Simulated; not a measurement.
# 3-layer 1T-PtSe2 (AB) in a perpendicular field

What dipole does a perpendicular field induce in the 3-layer 1T-PtSe2 (AB), and does the gap follow? A positive field points along +c.

Program: an electronic-structure code. Level of theory: plane-wave DFT, PBE-D3(BJ), built-in PAW. Results are calculated unless marked as measured.

## 1. Starting point

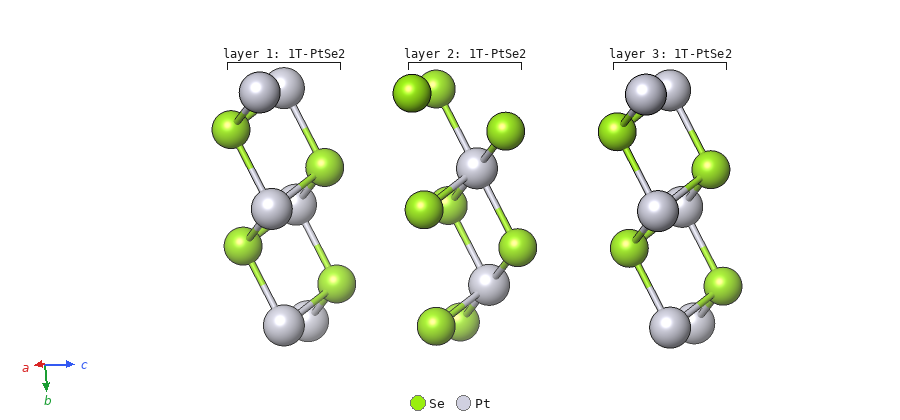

The cell as given, from the side, with the c axis across the page (selenium green, platinum light grey). 1×2×1 cells are drawn. Bonds to atoms that aren't drawn are left out. Some periodic images of atoms are drawn too.

The cell holds 9 atoms: 6 Se and 3 Pt. Its edges and angles: a = 3.750 Å, b = 3.750 Å, c = 57.003 Å, α = 90.0°, β = 90.0°, γ = 120.0°. Regions: layer 1: 1T-PtSe2, 3 atoms (2 Se and 1 Pt); layer 2: 1T-PtSe2, 3 atoms (2 Se and 1 Pt); layer 3: 1T-PtSe2, 3 atoms (2 Se and 1 Pt). Vacuum lies along c.

## 2. Relaxing the slab

The starting cell is a guess, so the in-plane lattice and the atoms are relaxed first, with the slab cut off from its images along the normal.

File input.yaml:

```yaml
crystal:
  lattice:
    - [3.75, 0.0, 0.0]
    - [-1.875, 3.2475952642, 0.0]
    - [0.0, 0.0, 57.0031533873]
  atoms:
    - { symbol: Se, position: [0.6666666667, 0.3333333333, 0.3859435609] }
    - { symbol: Pt, position: [0.0, 0.0, 0.4058347218] }
    - { symbol: Se, position: [0.3333333333, 0.6666666667, 0.4257258827] }
    - { symbol: Se, position: [0.0, 0.0, 0.480108839] }
    - { symbol: Pt, position: [0.3333333333, 0.6666666667, 0.5] }
    - { symbol: Se, position: [0.6666666667, 0.3333333333, 0.519891161] }
    - { symbol: Se, position: [0.6666666667, 0.3333333333, 0.5742741173] }
    - { symbol: Pt, position: [0.0, 0.0, 0.5941652782] }
    - { symbol: Se, position: [0.3333333333, 0.6666666667, 0.6140564391] }
  periodic: [true, true, false]
kpoints:
  mp_grid: { grid: [12, 12, 1] }
hamiltonian:
  xc: pbe
  dispersion: d3bj
scf:
  occupations: { method: fermi_dirac, width: 0.05 }
  convergence: { dr2_threshold: 1.0e-09 }
relax:
  f_tol: 0.004
  max_steps: 90
  cell: {}
output:
  write_potential: true
  write_density: true
  volumetric_format: npy
```

Launch:

```
$ dft run input.yaml --threads 4 --pin off --max-ram 8192MiB --backend cpu --events-out ev --progress --plain --runs-dir out
```

Numbers of over 12 decimals in the logs are rounded to 6 here.

The log of the run:

```text
Warning: relax.cell: scf.convergence.dr2_threshold = 1e-9 eV is looser than the 1.70085683183e-10 eV advised for a relaxation that steers and ends on the stress (1e-10 eV for each atom of the cell: 9, times the square of relax.cell.stress_2d_tol = 0.05 N/m over 23.0 Å (the atoms' height at the walk's start and 5 Å past either face), 2.174e-2 GPa, over a crystal's default 0.05). What an SCF threshold leaves in a stress goes as its square root, and in the free energy as the threshold itself, and one threshold admits the most on a small cell: [figures from the program's tests cut] Set scf.convergence.dr2_threshold to 1.70085683183e-10 eV or tighter. [rest of the remark cut]
Engine: dft, aarch64-unknown-linux-gnu
Pseudopotentials: kind: paw
Pseudopotential: Se, paw, valence charge 16, recommended cutoff 420 eV (normal), Se.paw
Pseudopotential: Pt, paw, valence charge 18, recommended cutoff 420 eV (normal), Pt.paw
Functional definition: PBE
  parameter kappa = 0.804
  parameter beta = 0.066725
  exchange = pbe_x(kappa = kappa, mu = beta*pi^2/3)
  correlation = pbe_c(beta = beta)
Crystal: 9 atoms, lattice volume = 694.212 Å³
Basis set: ecut = 420 eV, 13679 PW (Γ), exchange–correlation on 54×54×768 points (8 copies of the dense FFT grid, shifted against one another)
Bands: 90, of which v1, the nominal top of the filled ones, is band 75 counted from 1 (74 counted from 0)
Symmetry: 6 space group operations
Space group: P3m1 (ITA 156), of the structure as read, at distance tolerance 8.9e-5 Å
k-points: 19 of 144 (time reversal used)
Non-local potential: Se, projectors of the file, l = 0: 2, l = 1: 2, l = 2: 3, l = 3: 1
Non-local potential: Pt, projectors of the file, l = 0: 3, l = 1: 2, l = 2: 2, l = 3: 1
PAW form: soft (Blöchl's): semilocal exchange-correlation on the pseudo side does not see the compensation charge
PAW one-centre angular grid: Se, 590 points (default); XC on 64 Gauss nodes
PAW one-centre angular grid: Pt, 590 points (default); XC on 64 Gauss nodes
Initial density: superposition of atomic densities (neutral atoms: chi_scale 0, normalization atom), corrected by the library's trained network
Initial wavefunctions: pseudopotential atomic-orbital guess
Functional: x = pbe(κ = 0.804, μ = 0.219515), c = pbe(β = 0.066725)
SCF iter   1: F=—  HF=-70389.234215 eV  |F-HF|=—  |Δ(HF+E_count)|=         —  Δρ=1.72e-3  dr2=5.70e-2  ethr=1.77e-3  ⟨swp⟩=12.7  Hψ=9465  notcnv=0  defer=35
preconditioner: auto → LDOS  [insulator: Δε(μ)=0.124 eV  Ē_g=10.107 eV  σ=0.050 eV  W_gap=0.51  n_scr=128 (ndim 8)  ℏωp=11.4 eV  f_vac=0.715  D(μ)=0.96/eV (n_scr^D=8)  ε∞_Penn≈2.3  β→1.0]
SCF iter   2: F=—  HF=-70389.239060 eV  |F-HF|=—  |Δ(HF+E_count)|=   4.85e-3  Δρ=2.32e-3  dr2=2.28e-1  ethr=3.80e-5  ⟨swp⟩=4.3  Hψ=4974  notcnv=0  defer=123
SCF iter   3: F=—  HF=-70389.216422 eV  |F-HF|=—  |Δ(HF+E_count)|=   2.26e-2  Δρ=1.31e-3  dr2=1.07e-1  ethr=3.80e-5  ⟨swp⟩=3.8  Hψ=3113  notcnv=0  defer=123
SCF iter   4: F=—  HF=-70389.205569 eV  |F-HF|=—  |Δ(HF+E_count)|=   1.09e-2  Δρ=3.61e-4  dr2=3.11e-3  ethr=3.80e-5  ⟨swp⟩=3.0  Hψ=2607  notcnv=0  defer=123
SCF iter   5: F=—  HF=-70389.205093 eV  |F-HF|=—  |Δ(HF+E_count)|=   4.76e-4  Δρ=1.14e-4  dr2=2.81e-4  ethr=2.07e-6  ⟨swp⟩=2.9  Hψ=2705  notcnv=0  defer=121
SCF iter   6: F=—  HF=-70389.205073 eV  |F-HF|=—  |Δ(HF+E_count)|=   2.08e-5  Δρ=4.07e-5  dr2=2.77e-5  ethr=1.87e-7  ⟨swp⟩=3.1  Hψ=2696  notcnv=0  defer=121
SCF iter   7: F=—  HF=-70389.205087 eV  |F-HF|=—  |Δ(HF+E_count)|=   1.40e-5  Δρ=2.01e-5  dr2=7.79e-6  ethr=1.85e-8  ⟨swp⟩=3.2  Hψ=2836  notcnv=0  defer=121
SCF iter   8: F=—  HF=-70389.205467 eV  |F-HF|=—  |Δ(HF+E_count)|=   3.80e-4  Δρ=3.72e-6  dr2=8.63e-7  ethr=5.19e-9  ⟨swp⟩=2.9  Hψ=2503  notcnv=0  defer=121
SCF iter   9: F=—  HF=-70389.205467 eV  |F-HF|=—  |Δ(HF+E_count)|=   1.22e-7  Δρ=2.38e-6  dr2=1.12e-7  ethr=5.75e-10  ⟨swp⟩=2.7  Hψ=2357  notcnv=0  defer=121
SCF iter  10: F=—  HF=-70389.205467 eV  |F-HF|=—  |Δ(HF+E_count)|=   3.87e-8  Δρ=9.34e-7  dr2=4.06e-8  ethr=7.48e-11  ⟨swp⟩=3.1  Hψ=2551  notcnv=0  defer=121
SCF iter  11: F=—  HF=-70389.205467 eV  |F-HF|=—  |Δ(HF+E_count)|=   1.41e-8  Δρ=3.92e-7  dr2=3.00e-9  ethr=2.71e-11  ⟨swp⟩=2.8  Hψ=2392  notcnv=0  defer=121
SCF iter  12: F=-70389.205467 eV  HF=-70389.205467 eV  |F-HF|=6.18e-9  |Δ(HF+E_count)|=   5.20e-9  Δρ=1.72e-7  dr2=3.69e-10  ethr=1.00e-12  ⟨swp⟩=11.8  Hψ=12112  notcnv=0
SCF 1 converged in 12 iterations: F = -70389.205467 eV  dr2 = 3.69e-10
  greatest PAW one-centre occupation: 1.000 electrons in one spin orbital (limit 2), on the Pt atom at site 1 (counted from 0), in its partial waves of l = 0
relax step   1: F+E_penalty+E_count = -70389.20546680 eV  Δ(F+E_penalty+E_count) = +0.000e0 eV  max|allowed force component| = 2.133e0 eV/Å  Δτ_max = 0.0000 Å  P = +16.786 N/m  Ω = 694.212 Å³  fix = [c, alpha, beta]  reactions: c +0.000 N/m  (12 SCF iters, accepted)
Crystal: 9 atoms, lattice volume = 701.944 Å³
Basis set: ecut = 420 eV, 13787 PW (Γ), exchange–correlation on 54×54×768 points (8 copies of the dense FFT grid, shifted against one another)
Initial density: handed on by an earlier stage of this run
Initial wavefunctions: those handed on with the density
iter 1 solved again at ethr=1.92e-4 eV; its pass at ethr=3.10e-3 eV (dr2=2.87e-1 eV) is discarded
SCF iter   1: F=—  HF=-70390.107062 eV  |F-HF|=—  |Δ(HF+E_count)|=         —  Δρ=6.57e-3  dr2=2.90e-1  ethr=1.92e-4  ⟨swp⟩=4.9  Hψ=9807  notcnv=0  defer=2
preconditioner: auto → LDOS  [metal: Δε(μ)=0.020 eV  Ē_g=9.511 eV  σ=0.050 eV  W_gap=0.10  n_scr=128 (ndim 8)  ℏωp=11.4 eV  f_vac=0.708  D(μ)=2.68/eV (n_scr^D=14)  β→1.0]
SCF iter   2: F=—  HF=-70390.099152 eV  |F-HF|=—  |Δ(HF+E_count)|=   7.91e-3  Δρ=3.15e-3  dr2=1.54e-1  ethr=1.92e-4  ⟨swp⟩=5.9  Hψ=4652  notcnv=0  defer=17
SCF iter   3: F=—  HF=-70390.071977 eV  |F-HF|=—  |Δ(HF+E_count)|=   2.72e-2  Δρ=1.05e-3  dr2=2.13e-2  ethr=1.03e-4  ⟨swp⟩=3.9  Hψ=3798  notcnv=0  defer=78
SCF iter   4: F=—  HF=-70390.068679 eV  |F-HF|=—  |Δ(HF+E_count)|=   3.30e-3  Δρ=2.06e-4  dr2=1.27e-3  ethr=1.42e-5  ⟨swp⟩=2.9  Hψ=2685  notcnv=0  defer=92
SCF iter   5: F=—  HF=-70390.068512 eV  |F-HF|=—  |Δ(HF+E_count)|=   1.67e-4  Δρ=8.60e-5  dr2=3.13e-4  ethr=8.49e-7  ⟨swp⟩=3.2  Hψ=2928  notcnv=0  defer=96
SCF iter   6: F=—  HF=-70390.068504 eV  |F-HF|=—  |Δ(HF+E_count)|=   7.45e-6  Δρ=2.35e-5  dr2=2.89e-5  ethr=2.09e-7  ⟨swp⟩=2.6  Hψ=2325  notcnv=0  defer=96
SCF iter   7: F=—  HF=-70390.068450 eV  |F-HF|=—  |Δ(HF+E_count)|=   5.41e-5  Δρ=1.10e-5  dr2=7.45e-6  ethr=1.93e-8  ⟨swp⟩=3.0  Hψ=2695  notcnv=0  defer=96
[...]
relax step   6: F+E_penalty+E_count = -70390.30429488 eV  Δ(F+E_penalty+E_count) = -1.924e-3 eV  max|allowed force component| = 1.387e-2 eV/Å  Δτ_max = 0.0628 Å  P = +0.109 N/m  Ω = 678.785 Å³  energy of the carried Pulay correction = +9.274e-4 eV  fix = [c, alpha, beta]  reactions: c +0.000 N/m  (14 SCF iters, accepted)
[...]
relax step   7: F+E_penalty+E_count = -70390.30419588 eV  Δ(F+E_penalty+E_count) = +9.900e-5 eV  max|allowed force component| = 2.521e-2 eV/Å  Δτ_max = 0.0064 Å  P = -0.208 N/m  Ω = 679.271 Å³  energy of the carried Pulay correction = +8.979e-4 eV  fix = [c, alpha, beta]  (11 SCF iters, rejected (line search))
[...]
relax step   8: F+E_penalty+E_count = -70390.30431181 eV  Δ(F+E_penalty+E_count) = -1.693e-5 eV  max|allowed force component| = 3.631e-4 eV/Å  Δτ_max = 0.0027 Å  P = -0.002 N/m  Ω = 679.005 Å³  energy of the carried Pulay correction = +9.140e-4 eV  fix = [c, alpha, beta]  reactions: c -0.000 N/m  (10 SCF iters, accepted)
Basis set: ecut = 420 eV, 13295 PW (Γ), exchange–correlation on 50×50×768 points (8 copies of the dense FFT grid, shifted against one another)
Initial wavefunctions: pseudopotential atomic-orbital guess (no wavefunctions were taken with the density)
iter 1 solved again at ethr=5.05e-7 eV; its pass at ethr=3.10e-3 eV (dr2=7.57e-4 eV) is discarded
SCF iter   1: F=—  HF=-70390.303105 eV  |F-HF|=—  |Δ(HF+E_count)|=         —  Δρ=2.17e-5  dr2=5.16e-7  ethr=5.05e-7  ⟨swp⟩=6.5  Hψ=16108  notcnv=0
eigensolver tolerance schedule: the retry pair's looser diagonalisation over-reported the residual by 1466.30 of it (diagonalisation noise at 0.31 of the residual, at the tolerance the schedule requests for it); recorded, not acted on — ethr = c·dr2/N_el stays at c = 1.0e-1
preconditioner: auto → Resta (q_TF=auto, 2.121 Å⁻¹)  ε∞=2.5  [insulator: Δε(μ)=0.540 eV  Ē_g=9.576 eV  σ=0.050 eV  W_gap=0.99  n_scr=128 (ndim 8)  ℏωp=11.6 eV  f_vac=0.695  D(μ)=0.02/eV (n_scr^D=0)  ε∞_Penn≈2.5  vacuum switching on, ρ_ref=6.7e-3 e/Å³]
SCF iter   2: F=—  HF=-70390.303463 eV  |F-HF|=—  |Δ(HF+E_count)|=   3.58e-4  Δρ=1.07e-5  dr2=1.60e-7  ethr=3.44e-10  ⟨swp⟩=5.0  Hψ=5680  notcnv=0
SCF iter   3: F=—  HF=-70390.303463 eV  |F-HF|=—  |Δ(HF+E_count)|=   1.06e-7  Δρ=4.95e-6  dr2=2.66e-7  ethr=1.07e-10  ⟨swp⟩=2.9  Hψ=3630  notcnv=0
SCF iter   4: F=—  HF=-70390.303463 eV  |F-HF|=—  |Δ(HF+E_count)|=   3.49e-8  Δρ=1.52e-6  dr2=3.22e-8  ethr=1.07e-10  ⟨swp⟩=3.1  Hψ=2969  notcnv=0
SCF iter   5: F=—  HF=-70390.303463 eV  |F-HF|=—  |Δ(HF+E_count)|=  5.68e-10  Δρ=9.89e-7  dr2=2.58e-8  ethr=2.15e-11  ⟨swp⟩=2.7  Hψ=2422  notcnv=0
SCF iter   6: F=—  HF=-70390.303463 eV  |F-HF|=—  |Δ(HF+E_count)|=  2.18e-10  Δρ=4.79e-7  dr2=4.36e-9  ethr=1.72e-11  ⟨swp⟩=2.0  Hψ=2180  notcnv=0
SCF iter   7: F=-70390.303463 eV  HF=-70390.303463 eV  |F-HF|=1.02e-10  |Δ(HF+E_count)|=  6.11e-10  Δρ=2.07e-7  dr2=6.93e-10  ethr=1.00e-12  ⟨swp⟩=16.4  Hψ=13572  notcnv=0
SCF 9 converged in 7 iterations: F = -70390.303463 eV  dr2 = 6.93e-10
relax step   9: F+E_penalty+E_count = -70390.30346338 eV  Δ(F+E_penalty+E_count) = +8.484e-4 eV  max|allowed force component| = 3.585e-4 eV/Å  Δτ_max = 0.0000 Å  P = -0.005 N/m  Ω = 679.005 Å³  fix = [c, alpha, beta]  reactions: c -0.000 N/m  stress off target by 5.27e-3 N/m on what of the cell is left free  SCF on the basis re-selected at this cell (its energy is not comparable with the rows above)  (7 SCF iters)
basis re-selected at this cell: Δ(F+E_penalty+E_count) = +8.484e-4 eV, ΔP = -0.003 N/m vs the last step (what re-selecting the basis moved, of the pressure what is left beyond the Pulay correction that the steps carried, after the strain that the cell walked since its last selection, with what the two solves' SCF thresholds leave and, on support functions, any second-order correction that the steps lacked; it is no measure of the basis error at this ecutwfc). The dense FFT grid was sized anew with the basis: this SCF ran on 25×25×384 points, the steps before it on 27×27×384, so part of this shift can come from that change (see relax.cell in the input reference). [rest of the remark cut]
WARN: The output density's exchange-correlation potential varies sharply where the density is thin. Do not read a vacuum level from v_tot or v_xc, or from such a field of the output density. On a cell that repeats whose density bears no net charge and no dipole along the vacuum's axis use v_es (v_loc + v_h of the components); under efield.dipole_correction with no amplitude use v_es + v_field, which holds any externa [...]
SCF converged after 7 iterations
Free energy (F): -70390.303463 eV
Harris-Foulkes:  -70390.303463 eV  (|F-HF|=1.02e-10)
Internal energy: -70390.303070 eV  (E = F + TS)
E sigma→0 (E₀):  -70390.303267 eV
Entropy (-TS):   -0.000394 eV (-0.044 meV/atom)
Fermi energy:    -4.821907 eV
--- Per-component energies (eV) ---
  E_band       = -5544.574918
  E_kinetic    = 2621.479966
  E_local      = -1489797.326643  (includes V_loc(G=0)·N_el)
  E_nonlocal   = -2972.595998
  E_hartree    = 742829.964998
  E_xc         = -1410.297266
  E_vxc        = -1497.181792  (∫ρ·V_xc dr)
  E_paw        = -39833.090741  (= ΣΔE_a)
  E_vpaw       = 441.109972  (= ΣTr[D̂ρ^β])
  E_aug_tail   = -0.002940  (compensation charges beyond the density's cutoff)
  E_ewald      = 718174.917680
  E_disp       = -3.352126  (pairwise vdW)
  E_smearing   = -0.000394  (= −TS)
  E_closure    = 0.000000  (closes the sum)
  Σ components = -70390.303463   (vs F -70390.303463, Δ=0.00e0)
--- Forces (eV/Å), atoms counted from 1 ---
  atom   1  Se     0.00000000    -0.00000000    -0.00027535
  atom   2  Pt     0.00000000     0.00000000    -0.00000110
  atom   3  Se     0.00000000     0.00000000    -0.00027201
  atom   4  Se     0.00000000    -0.00000000     0.00005516
  atom   5  Pt    -0.00000000    -0.00000000    -0.00035595
  atom   6  Se     0.00000000     0.00000000     0.00028749
  atom   7  Se     0.00000000    -0.00000000     0.00006915
  atom   8  Pt     0.00000000    -0.00000000     0.00035854
  atom   9  Se     0.00000000     0.00000000     0.00013437
  max |Σ_I F_I| component: 3.06e-7 eV/Å
--- 2D stress c σ (N/m, compression-positive) ---
       -0.005268      -0.000000      -0.000000
       -0.000000      -0.005268      -0.000000
       -0.000000      -0.000000      -0.000000
  P = ½ c Tr σ = -0.0053 N/m
--- Band table (eV; the first three rows and the last of 19) ---
  k-point 0: bands = [... 71 lower, -5.6861, -5.6229, -5.6229, -5.3527, -2.8210, -2.8210, -2.7161, -2.7161, ... 11 higher]
  k-point 1: bands = [... 71 lower, -5.6813, -5.6147, -5.4860, -5.1501, -3.3312, -3.2088, -3.1093, -2.9484, ... 11 higher]
  k-point 2: bands = [... 71 lower, -5.7502, -5.6777, -5.3990, -5.1853, -4.1449, -3.9758, -3.7581, -3.1765, ... 11 higher]
  k-point 18: bands = [... 71 lower, -6.6519, -6.6235, -6.6102, -6.4323, -4.3246, -3.9446, -3.9287, -3.8946, ... 11 higher]
  the weakly bound empty levels are not read free of the cell's end (no_gap_told)
--- Relaxed structure (8 steps of the walk, 7 accepted, 1 SCFs on fresh bases) ---
  F+E_penalty+E_count = -70390.30346338 eV   max|allowed force component| = 3.585e-4 eV/Å   (the final SCF, on the basis selected at the relaxed cell)
  cell:  # Å, volume = 679.0054 Å³
    - [3.708701, 0, 0]
    - [-1.854351, 3.211830, 0]
    - [0, 0, 57.0031533873]
  atoms:
    - { symbol: Se, position: [0.666667, 0.333333, 0.375780] }
    - { symbol: Pt, position: [-1.3204682069077224e-17, 0, 0.399059] }
    - { symbol: Se, position: [0.333333, 0.666667, 0.422192] }
    - { symbol: Se, position: [-1.3260118341406801e-17, 0, 0.473304] }
    - { symbol: Pt, position: [0.333333, 0.666667, 0.496445] }
    - { symbol: Se, position: [0.666667, 0.333333, 0.519669] }
    - { symbol: Se, position: [0.666667, 0.333333, 0.581328] }
    - { symbol: Pt, position: [2.0130438524582964e-17, 0, 0.604495] }
    - { symbol: Se, position: [0.333333, 0.666667, 0.627728] }
```

It took 6.7 min on 4 threads of Arm Neoverse V1, shared host; peak memory 2 GiB; 27 min of CPU time.

The steps of the relaxation:

| step | energy less that of the first step (eV) | largest force component (eV/Å) | volume (Å³) |
| --- | --- | --- | --- |
| 1 | 0.0000 | 2.1326 | 694.21 |
| 2 | -0.8634 | 0.4433 | 701.94 |
| 3 | -1.0117 | 0.1768 | 694.39 |
| 4 | -1.0759 | 0.1164 | 686.76 |
| 5 | -1.0969 | 0.0182 | 680.31 |
| 6 | -1.0988 | 0.0139 | 678.78 |
| 7 | -1.0987 | 0.0252 | 679.27 |
| 8 | -1.0988 | 0.0004 | 679.01 |
| 9* | -1.0980 | 0.0004 | 679.01 |

Relaxation steps marked * repeat the geometry before them on a plane-wave basis chosen anew for their cell, so energy and pressure can jump there. Relaxation step 7 was tried and not accepted.

The run keeps the 6 symmetry operations that it works with, so distortions that break them were not tested.

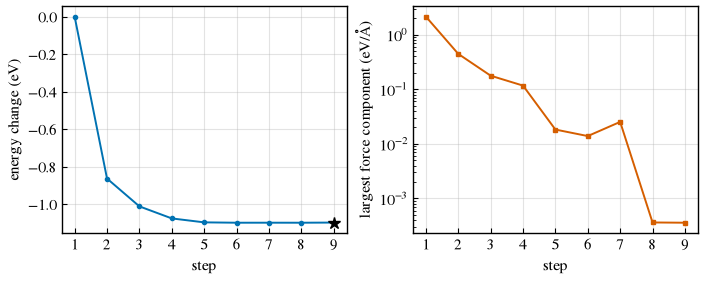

Energy and largest force along the relaxation. Stars mark steps on a basis chosen anew.

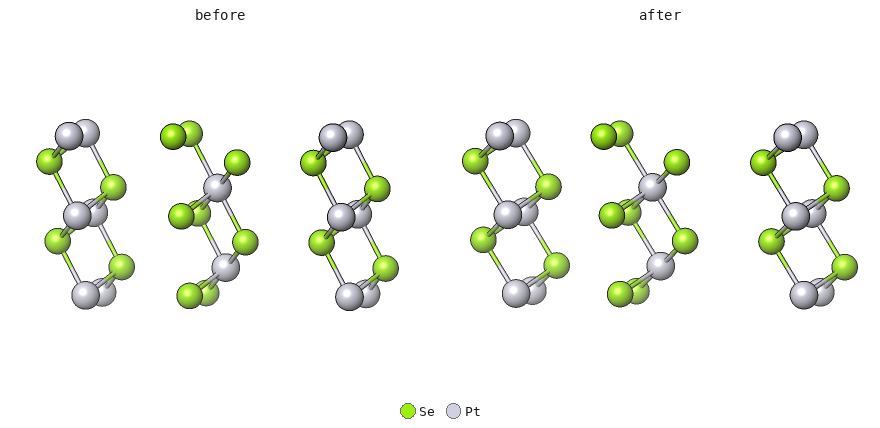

The structure before and after the relaxation, drawn at the same scale. Bonds to atoms that aren't drawn are left out.

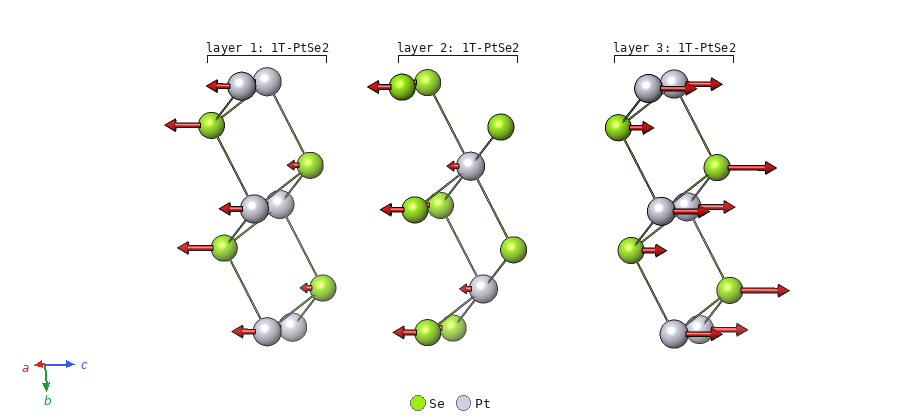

Displacements in the relaxation, exaggerated, measured against the changing cell; the longest in the cell stands for 0.78 Å. Bonds to atoms that aren't drawn are left out. 1×2×1 cells are drawn. Some periodic images of atoms are drawn too.

| cell as run | before | after | change |
| --- | --- | --- | --- |
| a (Å) | 3.750 | 3.709 | -1.1 % |
| b (Å) | 3.750 | 3.709 | -1.1 % |

The atoms that moved most (Å, along periodic axes as changes of fractional coordinates times the final cell, across vacuum about the mean position):

| atom | dx | dy | dz | length |
| --- | --- | --- | --- | --- |
| Se9 | 0.000 | 0.000 | 0.779 | 0.779 |
| Pt8 | 0.000 | 0.000 | 0.589 | 0.589 |
| Se1 | 0.000 | 0.000 | -0.579 | 0.579 |
| Se7 | 0.000 | 0.000 | 0.402 | 0.402 |
| Se4 | 0.000 | 0.000 | -0.388 | 0.388 |
| Pt2 | 0.000 | 0.000 | -0.386 | 0.386 |
| Pt5 | 0.000 | 0.000 | -0.203 | 0.203 |
| Se3 | 0.000 | 0.000 | -0.201 | 0.201 |

The relaxed structure:

```cif
data_structure
_symmetry_space_group_name_H-M 'P 1'
_symmetry_Int_Tables_number 1
_cell_length_a 3.7087
_cell_length_b 3.7087
_cell_length_c 57.0032
_cell_angle_alpha 90.000
_cell_angle_beta 90.000
_cell_angle_gamma 120.000
_cell_volume 679.01
loop_
_atom_site_label
_atom_site_type_symbol
_atom_site_fract_x
_atom_site_fract_y
_atom_site_fract_z
_atom_site_occupancy
Se1 Se 0.66667 0.33333 0.37578 1
Pt2 Pt 0.00000 0.00000 0.39906 1
Se3 Se 0.33333 0.66667 0.42219 1
Se4 Se 0.00000 0.00000 0.47330 1
Pt5 Pt 0.33333 0.66667 0.49644 1
Se6 Se 0.66667 0.33333 0.51967 1
Se7 Se 0.66667 0.33333 0.58133 1
Pt8 Pt 0.00000 0.00000 0.60450 1
Se9 Se 0.33333 0.66667 0.62773 1
```

Numbers from this step:

```
energy at zero smearing : -70390.3033 eV
```

The lattice constant a goes from 3.750 to 3.709 Å.

(Continued in part 2 of 3.)

[Logs are printed without paths, hosts, clocks, repeated set-up lines and the standing remarks that a program may print on its own settings, such as how far it seeks lower states.]

[Hosts, paths, dates, database ids (printed as entryN), source tags and the programs' standing remarks are cut or masked in the printed files.]

[Maps of the electrostatic potential energy from the program leave out the sawtooth potential of an applied field or a dipole correction, so their vacuum need not be flat; planar profiles and work functions include it.]
